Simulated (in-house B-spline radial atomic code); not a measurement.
**Pu³⁴⁺: excited configurations in jj coupling**

Wanted: excitation energies of Pu³⁴⁺ as differences of total energies (ΔSCF).

Program: in-house B-spline radial atomic code version 1. Level of theory: Dirac-Hartree-Fock, average of configuration, Fermi nucleus, basis-set limit. These are calculated values, not measurements, unless marked.

### 1 The system

```
element       : plutonium (Z = 94)
charge        : +34
electrons     : 60
configuration : 1s2 2s2 2p6 3s2 3p6 3d10 4s2 4p6 4d10 4f14
Hamiltonian   : Dirac-Coulomb
nucleus       : Fermi, rms radius 5.895 fm
```

The run's settings:

```ini
Z = 94
electrons = 60.0
configuration = 1s2 2s2 2p6 3s2 3p6 3d10 4s2 4p6 4d10 4f14
hamiltonian = dirac
method = hf
spin_polarised = False
nucleus = fermi
rms_radius = 5.8948
mass_number = 244
atomic_mass = 244.064204401
speed_of_light = 137.035999084
```

This reference run was done before. Its total energy is -29102.717419 hartree, and its levels are (the highest eight at most):

| orbital | occupation | energy (eV) | <r> (bohr) |
| --- | --- | --- | --- |
| 3d5/2 | 6 | -4867.65 | 0.1365 |
| 4s1/2 | 2 | -2589.46 | 0.3065 |
| 4p1/2 | 2 | -2416.05 | 0.3040 |
| 4p3/2 | 4 | -2142.02 | 0.3372 |
| 4d3/2 | 4 | -1865.77 | 0.3310 |
| 4d5/2 | 6 | -1814.51 | 0.3409 |
| 4f5/2 | 6 | -1452.89 | 0.3224 |
| 4f7/2 | 8 | -1439.13 | 0.3271 |

### 2 Run with 1s2 2s2 2p6 3s2 3p6 3d10 4s2 4p6 4d-3 4d+6 4f14 6g+1

In configurations, a minus sign after the shell means j = l − 1/2 and a plus sign j = l + 1/2; the count of electrons follows.

The run's settings:

```ini
Z = 94
electrons = 60.0
configuration = 1s2 2s2 2p6 3s2 3p6 3d10 4s2 4p6 4d-3 4d+6 4f14 6g+1
hamiltonian = dirac
method = hf
spin_polarised = False
nucleus = fermi
rms_radius = 5.8948
mass_number = 244
atomic_mass = 244.064204401
speed_of_light = 137.035999084
```

### 3 Configuration 1s2 2s2 2p6 3s2 3p6 3d10 4s2 4p6 4d-3 4d+6 4f14 8d+1

The settings differ from step 2 so:

```diff
@@ -2,3 +2,3 @@
 electrons = 60.0
-configuration = 1s2 2s2 2p6 3s2 3p6 3d10 4s2 4p6 4d-3 4d+6 4f14 6g+1
+configuration = 1s2 2s2 2p6 3s2 3p6 3d10 4s2 4p6 4d-3 4d+6 4f14 8d+1
 hamiltonian = dirac
```

### 4 Run with 1s2 2s2 2p6 3s2 3p6 3d10 4s2 4p6 4d10 4f-5 4f+8 7d-1

The settings differ from step 3 so:

```diff
@@ -2,3 +2,3 @@
 electrons = 60.0
-configuration = 1s2 2s2 2p6 3s2 3p6 3d10 4s2 4p6 4d-3 4d+6 4f14 8d+1
+configuration = 1s2 2s2 2p6 3s2 3p6 3d10 4s2 4p6 4d10 4f-5 4f+8 7d-1
 hamiltonian = dirac
```

### 5 1s2 2s2 2p6 3s2 3p6 3d10 4s2 4p6 4d10 4f-5 4f+8 5p-1

The settings differ from step 4 so:

```diff
@@ -2,3 +2,3 @@
 electrons = 60.0
-configuration = 1s2 2s2 2p6 3s2 3p6 3d10 4s2 4p6 4d10 4f-5 4f+8 7d-1
+configuration = 1s2 2s2 2p6 3s2 3p6 3d10 4s2 4p6 4d10 4f-5 4f+8 5p-1
 hamiltonian = dirac
```

### 6 1s2 2s2 2p6 3s2 3p6 3d10 4s2 4p6 4d10 4f-5 4f+8 7s1

The settings differ from step 5 so:

```diff
@@ -2,3 +2,3 @@
 electrons = 60.0
-configuration = 1s2 2s2 2p6 3s2 3p6 3d10 4s2 4p6 4d10 4f-5 4f+8 5p-1
+configuration = 1s2 2s2 2p6 3s2 3p6 3d10 4s2 4p6 4d10 4f-5 4f+8 7s1
 hamiltonian = dirac
```

Before running: How far above the reference does each configuration lie (order and size, in eV)?

**Answer**, as computed:

| net move | configuration | energy above the reference (eV) | with Breit, QED, recoil (eV) | largest <r> (bohr) |
| --- | --- | --- | --- | --- |
| 4f5/2 → 5p1/2 | 1s2 2s2 2p6 3s2 3p6 3d10 4s2 4p6 4d10 4f-5 4f+8 5p-1 | 266.93 | 268.45 | 0.591 |
| 4f5/2 → 7s | 1s2 2s2 2p6 3s2 3p6 3d10 4s2 4p6 4d10 4f-5 4f+8 7s1 | 931.95 | 932.01 | 1.39 |
| 4f5/2 → 7d3/2 | 1s2 2s2 2p6 3s2 3p6 3d10 4s2 4p6 4d10 4f-5 4f+8 7d-1 | 1010.48 | 1010.16 | 1.56 |
| 4d3/2 → 6g9/2 | 1s2 2s2 2p6 3s2 3p6 3d10 4s2 4p6 4d-3 4d+6 4f14 6g+1 | 1378.14 | 1376.05 | 1.17 |
| 4d3/2 → 8d5/2 | 1s2 2s2 2p6 3s2 3p6 3d10 4s2 4p6 4d-3 4d+6 4f14 8d+1 | 1541.16 | 1539.16 | 2.15 |

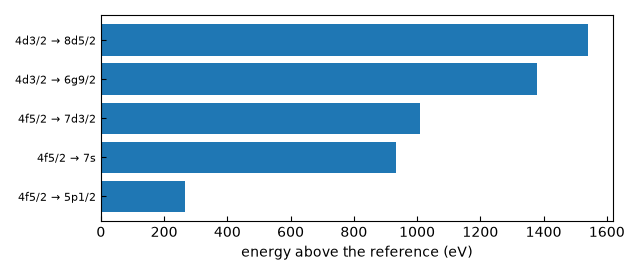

Energy of each configuration above the reference.

**Reading.** The lowest of them is 4f5/2 → 5p1/2 at 266.93 eV and the highest 4d3/2 → 8d5/2 at 1541.16 eV. 1 of them lies more than 2 % above the ionisation threshold that Koopmans' theorem gives (1439.13 eV), where such states can decay by emitting an electron. These are averages over configurations, without correlation, not spectroscopic levels.

Run times: 6 timed runs behind this took 0.79 to 0.97 s of wall time each (median 0.91 s), on one thread (processor not recorded).
